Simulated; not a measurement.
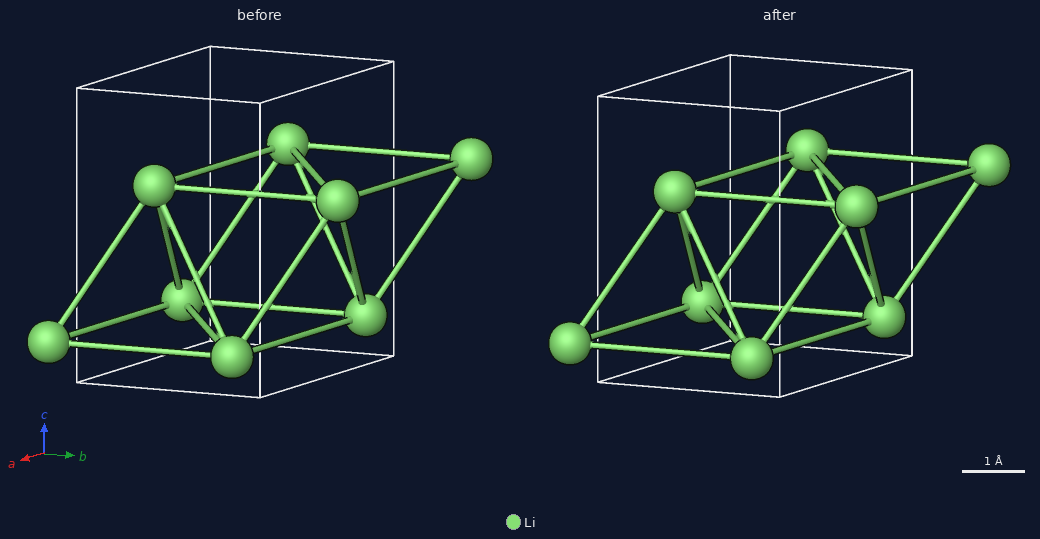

The structure of a crystal of Li (built on the hcp type) (coarse preliminary run) before (left) and after (right) a relaxation, at one scale.

Style: ball-and-stick. Shown: the cell of the calculation, repeated 2 × 2 × 1 with one cell outlined, from a free direction.

All numbers below come from an electronic-structure code, DFT PBE, scalar-relativistic, plane waves, PAW. Set-up: plane-wave cutoff 600 eV; k-point mesh 8 × 8 × 4; occupations gaussian; smearing width 0.05 eV; no spin polarisation; cell and atoms relaxed; force threshold 0.03 eV/Å; at most 60 steps.

Question: What changed between the two?

Answer: Over 2 accepted moves (3 points after the start) the energy falls by 2.5 meV per atom. All forces vanish by symmetry, so only the cell relaxes. Pressure: −0.59 GPa at the start and 0.01 GPa at the end. At 1 point the geometry stayed and the basis and grid were re-selected for the new cell (energy shift of less than 0.05 meV per atom at most each time). No atom moves by more than 0.005 Å relative to the cell. The drawn cell changes as follows: a = b 3.109 → 3.081 Å (−0.9 %), c 5.078 → 4.931 Å (−2.9 %); the volume changes by −4.6 %. Some distances before and after: Li–Li 3.109 → 3.040 Å, Li–Li 3.109 → 3.081 Å. The space group stays P6_3/mmc (No. 194). The run took about 4 core-seconds on a shared host.
